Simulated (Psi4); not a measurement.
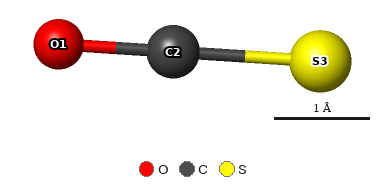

Fig. 1: The structure (ball-and-stick view, seen at a tilt; atoms are numbered from 1 in the order of the input).

# Excited-state calculation of COS

COS, computed with TDA (PBE0)/STO-3G, RKS (Psi4 1.11).

The geometry was optimised with PBE0/STO-3G (4 decimals).

## Input file (cos.py)
```python
import psi4
from rdkit import Chem

psi4.set_memory(1600000000)
psi4.set_num_threads(1)
psi4.set_output_file('run.log', False)

rd = Chem.SDMolSupplier('cos.sdf', removeHs=False, sanitize=False)[0]
xyz = rd.GetConformer().GetPositions()
atoms = '\n'.join(f'{a.GetSymbol()} {x:.4f} {y:.4f} {z:.4f}' for a, (x, y, z) in zip(rd.GetAtoms(), xyz))
geom = psi4.geometry('0 1\n' + atoms + '\nsymmetry c1')

psi4.set_options({
    'basis': 'STO-3G',
    'save_jk': True,
})

from psi4.driver.procrouting.response.scf_response import tdscf_excitations
e, wfn = psi4.energy("PBE0", return_wfn=True)
states = tdscf_excitations(wfn, states=4, tda=True)
for k, s in enumerate(states, 1):
    print(f"root {k}: {s['EXCITATION ENERGY'] * 27.211386:.4f} eV  f = {s['OSCILLATOR STRENGTH (LEN)']:.4f}  {s['SYMMETRY']}")
print(f'total energy {e:.8f} hartree = {e * 27.211386:.5f} eV')
```

## File cos.sdf
```

     RDKit          3D

  3  2  0  0  0  0  0  0  0  0999 V2000
    0.9552    0.7091    0.6031 O   0  0  0  0  0  0  0  0  0  0  0  0
    0.0864    0.0641    0.0545 C   0  0  0  0  0  0  0  0  0  0  0  0
   -1.0314   -0.7657   -0.6513 S   0  0  0  0  0  0  0  0  0  0  0  0
  2  1  2  0
  3  2  2  0
M  END
$$$$
```

Command:
```bash
python cos.py
```

## What the program printed
```
:08:24:38,57 INFO     [psi4.driver.driver:534] Return energy(): -505.36833523849725

    h
    h
    h

    -----------------------------------------------------------------------

    Memory:     1.5 GiB
    Threads:    1
                ecpint, einsums, f̶o̶r̶t̶e̶, gauxc, gcp, g̶d̶m̶a̶, geometric, g̶p̶u̶_̶d̶f̶c̶c̶,
                i̶n̶t̶e̶g̶r̶a̶t̶o̶r̶x̶x̶, i̶p̶i̶, libefp, m̶d̶i̶, m̶p̶2̶d̶, m̶r̶c̶c̶, ooo,
                o̶p̶e̶n̶f̶e̶r̶m̶i̶o̶n̶p̶s̶i̶4̶, pcmsolver, p̶s̶i̶4̶f̶o̶c̶k̶c̶i̶, p̶s̶i̶x̶a̶s̶,
                p̶y̶e̶i̶n̶s̶u̶m̶s̶, r̶e̶s̶p̶, s̶i̶m̶i̶n̶t̶, s̶n̶s̶m̶p̶2̶,
                v̶2̶r̶d̶m̶_̶c̶a̶s̶s̶c̶f̶

   => Loading Basis Set <=

    Name: STO-3G
    Role: ORBITAL
    Keyword: BASIS

         ---------------------------------------------------------
                                   SCF
                              RKS Reference
                        1 Threads,   1525 MiB Core
         ---------------------------------------------------------

  ==> Geometry <==

    Molecular point group: c1
    Full point group: C1v

    Geometry (in Angstrom), charge = 0, multiplicity = 1:

       Center              X                  Y                   Z               Mass
    ------------   -----------------  -----------------  -----------------  -----------------
         O           -0.000025011036    -0.000005856327     1.721763930532    15.994914619570
         C           -0.000025011036    -0.000005856327     0.508586119987    12.000000000000
         S            0.000021899795     0.000005127831    -1.052246516037    31.972071174400

  Running in c1 symmetry.

  Rotational constants: A = 4142818944.03824  B =      0.19620  C =      0.19620 [cm^-1]
  Rotational constants: A = 124198587428218.82812  B =   5881.93178  C =   5881.93178 [MHz]
  Nuclear repulsion =   77.902148258083329

  Charge       = 0
  Multiplicity = 1
  Electrons    = 30
  Nalpha       = 15
  Nbeta        = 15

  ==> Algorithm <==

  SCF Algorithm Type is DF.
  DIIS enabled.
  MOM disabled.
  Fractional occupation disabled.
  Guess Type is SAD.
  Energy threshold   = 1.00e-06
  Density threshold  = 1.00e-06
  Integral threshold = 1.00e-12

  ==> Primary Basis <==

  Basis Set: STO-3G
    Blend: STO-3G
    Number of shells: 11
    Number of basis functions: 19
    Number of Cartesian functions: 19
    Spherical Harmonics?: true
    Max angular momentum: 1

  ==> DFT Potential <==

   => LibXC <=

    Version 7.1.2

   => Composite Functional: PBE0 <=

    PBE0 Hyb-GGA Exchange-Correlation Functional

    Deriv               =              1
    GGA                 =           TRUE
    Meta                =          FALSE

    Exchange Hybrid     =           TRUE
    MP2 Hybrid          =          FALSE

   => Exchange Functionals <=

    0.7500   Perdew, Burke & Ernzerhof

   => Exact (HF) Exchange <=

    0.2500               HF

   => Correlation Functionals <=

    1.0000   Perdew, Burke & Ernzerhof

   => LibXC Density Thresholds  <==

    XC_HYB_GGA_XC_PBEH:  1.00E-15

   => Molecular Quadrature <=

    Radial Scheme          =       TREUTLER
    Pruning Scheme         =           NONE
    Nuclear Scheme         =       TREUTLER

    Blocking Scheme        =         OCTREE
    BS radius alpha        =              1
    Pruning alpha          =              1
    Radial Points          =             75
    Spherical Points       =            302
    Total Points           =          60798
    Total Blocks           =            518
    Max Points             =            256
    Max Functions          =             18
    Weights Tolerance      =       1.00E-15

   => Loading Basis Set <=

    Name: (STO-3G AUX)
    Role: JKFIT
    Keyword: DF_BASIS_SCF

  ==> Integral Setup <==

  DFHelper Memory: AOs need 0.001 GiB; user supplied 1.090 GiB.
  SCF_SUBTYPE=INCORE selected. In-core MEM_DF algorithm will be used.
  Using in-core AOs.

  ==> MemDFJK: Density-Fitted J/K Matrices <==

    J tasked:                   Yes
    K tasked:                   Yes
    wK tasked:                   No
    Memory [MiB]:              1116
    Algorithm:                 Core
    Schwarz Cutoff:           1E-12
    Mask sparsity (%):       2.7701
    Fitting Condition:        1E-10

   => Auxiliary Basis Set <=

  Basis Set: (STO-3G AUX)
    Blend: DEF2-UNIVERSAL-JKFIT
    Number of shells: 88
    Number of basis functions: 280
    Number of Cartesian functions: 337
    Spherical Harmonics?: true
    Max angular momentum: 4

  Cached 100.0% of DFT collocation blocks in 0.028 [GiB].

  Minimum eigenvalue in the overlap matrix is 2.3095496952E-01.
  Reciprocal condition number of the overlap matrix is 1.2524155012E-01.
    Using symmetric orthogonalization.

  ==> Pre-Iterations <==

  SCF Guess: Superposition of Atomic Densities via on-the-fly atomic UHF (no occupation information).

   -------------------------
    Irrep   Nso     Nmo
   -------------------------
     A         19      19
   -------------------------
    Total      19      19
   -------------------------

  ==> Iterations <==

                           Total Energy        Delta E     RMS |[F,P]|

   @DF-RKS iter SAD:  -504.48716101323168   -5.04487e+02   0.00000e+00
   @DF-RKS iter   1:  -505.29812965696067   -8.10969e-01   1.80861e-02 DIIS/ADIIS
   @DF-RKS iter   2:  -505.12997636414786    1.68153e-01   3.54609e-02 DIIS/ADIIS
   @DF-RKS iter   3:  -505.35301252553745   -2.23036e-01   7.69405e-03 DIIS/ADIIS
   @DF-RKS iter   4:  -505.36606535535594   -1.30528e-02   2.99618e-03 DIIS/ADIIS
   @DF-RKS iter   5:  -505.36831448593921   -2.24913e-03   2.81579e-04 DIIS/ADIIS
   @DF-RKS iter   6:  -505.36833514808632   -2.06621e-05   1.85657e-05 DIIS
   @DF-RKS iter   7:  -505.36833523759242   -8.95061e-08   1.85774e-06 DIIS
   @DF-RKS iter   8:  -505.36833523849725   -9.04834e-10   1.10127e-08 DIIS
  Energy and wave function converged.

  ==> Post-Iterations <==

   Electrons on quadrature grid:
      Ntotal   =   29.9999984421 ; deviation = -1.558e-06

    Orbital Energies [Eh]
    ---------------------

    Doubly Occupied:

       1A    -87.880975     2A    -19.046966     3A    -10.129559
       4A     -7.687752     5A     -5.613058     6A     -5.598395
       7A     -5.598395     8A     -1.061800     9A     -0.757217
      10A     -0.444223    11A     -0.375003    12A     -0.375003
      13A     -0.356582    14A     -0.183732    15A     -0.183732

    Virtual:

      16A      0.108236    17A      0.108236    18A      0.268444
      19A      0.745962

    Final Occupation by Irrep:
              A
    DOCC [    15 ]
    NA   [    15 ]
    NB   [    15 ]

  @DF-RKS Final Energy:  -505.36833523849725

   => Energetics <=

    Nuclear Repulsion Energy =             77.9021482580833293
    One-Electron Energy =                -854.7494607915829192
    Two-Electron Energy =                 301.3650563078902564
    DFT Exchange-Correlation Energy =     -29.8860790128879579
    Empirical Dispersion Energy =           0.0000000000000000
    VV10 Nonlocal Energy =                  0.0000000000000000
    Total Energy =                       -505.3683352384972522

Computation Completed

Properties will be evaluated at   0.000000,   0.000000,   0.000000 [a0]

Properties computed using the SCF density matrix

 Multipole Moments:

 ------------------------------------------------------------------------------------
     Multipole            Electronic (a.u.)      Nuclear  (a.u.)        Total (a.u.)
 ------------------------------------------------------------------------------------

 L = 1.  Multiply by 2.5417464519 to convert [e a0] to [Debye]
 Dipole X            :         -0.0000025            0.0000005           -0.0000020
 Dipole Y            :         -0.0000006            0.0000001           -0.0000005
 Dipole Z            :         -0.2047503           -0.0194946           -0.2242449
 Magnitude           :                                                    0.2242449

 ------------------------------------------------------------------------------------

	total time  =          3 seconds =       0.05 minutes

******************************************************************************************
**********                               WARNING                                **********
**********       The names of excited state variables changed between 1.5       **********
**********     and 1.6. For a quick solution, remove the symmetry specifier     **********
**********   from the variable name. For full details, see 'Notes on Psivars'   **********
**********                        in the documentation.                         **********
******************************************************************************************

         ---------------------------------------------------------
                         TDSCF excitation energies
         ---------------------------------------------------------

  ==> Options <==

     Residual threshold  : 1.0000e-04
     Initial guess       : denominators
     Reference           : RHF
     Solver type         : TDA (Davidson)

  ==> Requested Excitations <==

      4 singlet states with A symmetry

  ==> Seeking the lowest 4 singlet states with A symmetry

                         Generalized Davidson Solver

  ==> Options <==

    Max number of iterations        = 60
    Eigenvector tolerance           = 1.0000e-04
    Max number of expansion vectors = 800

  => Iterations <=
                           Max[D[value]]     Max[|R|]   # vectors
  DavidsonSolver iter   1:   3.76297e-01  3.02115e-03     16
  DavidsonSolver iter   2:   1.69285e-06  3.77341e-07     20      Converged

******************************************************************************************
**********                               WARNING                                **********
**********  Length-gauge rotatory strengths are **NOT** gauge-origin invariant  **********
******************************************************************************************

                                    Excitation Energy         Total Energy        Oscillator Strength             Rotatory Strength
     #   Sym: GS->ES (Trans)        au              eV              au          au (length)    au (velocity)    au (length)    au (velocity)
    ---- -------------------- --------------- --------------- --------------- --------------- --------------- --------------- ---------------
     1        A->A (1 A)       0.20517         5.58285        -505.16317       0.0000          0.0000         -0.0000         -0.0000
     2        A->A (1 A)       0.22335         6.07764        -505.14499       0.0000          0.0000          0.0000          0.0000
     3        A->A (1 A)       0.22335         6.07764        -505.14499       0.0000          0.0000          0.0000          0.0000
     4        A->A (1 A)       0.37630         10.23956       -504.99204       0.0000          0.0000         -0.0000         -0.0000

Contributing excitations
Only contributions with abs(coeff) > 1.00e-01 will be printed:

Excited State    1 (1 A):   0.20517 au   222.08 nm f = 0.0000
  Sums of squares: Xssq =  1.000000e+00
     14a  ->  16a    -0.706476 (49.911%)
     15a  ->  17a     0.706476 (49.911%)

Excited State    2 (1 A):   0.22335 au   204.00 nm f = 0.0000
  Sums of squares: Xssq =  1.000000e+00
     14a  ->  16a     0.706825 (49.960%)
     15a  ->  17a     0.706825 (49.960%)

Excited State    3 (1 A):   0.22335 au   204.00 nm f = 0.0000
  Sums of squares: Xssq =  1.000000e+00
     14a  ->  17a    -0.706825 (49.960%)
     15a  ->  16a     0.706825 (49.960%)

Excited State    4 (1 A):   0.37630 au   121.08 nm f = 0.0000
  Sums of squares: Xssq =  1.000000e+00
     11a  ->  16a     0.706275 (49.882%)
     12a  ->  17a    -0.706275 (49.882%)

******************************************************************************************
**********                               WARNING                                **********
**********       The names of excited state variables changed between 1.5       **********
**********     and 1.6. For a quick solution, remove the symmetry specifier     **********
**********   from the variable name. For full details, see 'Notes on Psivars'   **********
**********                        in the documentation.                         **********
******************************************************************************************
```

## Standard output
```
root 1: 5.5829 eV  f = 0.0000  A
root 2: 6.0776 eV  f = 0.0000  A
root 3: 6.0776 eV  f = 0.0000  A
root 4: 10.2396 eV  f = 0.0000  A
total energy -505.36833524 hartree = -13751.77284 eV
```

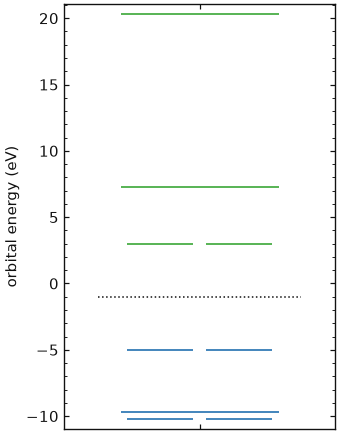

Fig. 2: Orbital energies near the frontier; the dotted line parts filled from empty levels, and levels within 0.02 eV of each other stand side by side. Highest filled −5.00 eV, lowest empty 2.95 eV, 7.95 eV apart.

## Summary

```json
{"quantity": "outcome", "value": "converged"}
{"quantity": "total energy", "value": "−505.368335 hartree"}
{"quantity": "basis functions", "value": "19"}
{"quantity": "HOMO", "value": "−5.00 eV"}
{"quantity": "LUMO", "value": "2.95 eV"}
{"quantity": "dipole moment", "value": "0.57 D"}
{"quantity": "lowest excitation", "value": "5.58 eV"}
{"quantity": "hardware", "value": "1 thread of Intel Xeon @ 2.50GHz (Skylake/Cascade Lake), 12 GiB of memory available, shared host"}
{"quantity": "wall time", "value": "6 s"}
{"quantity": "peak memory", "value": "0.26 GiB"}
```
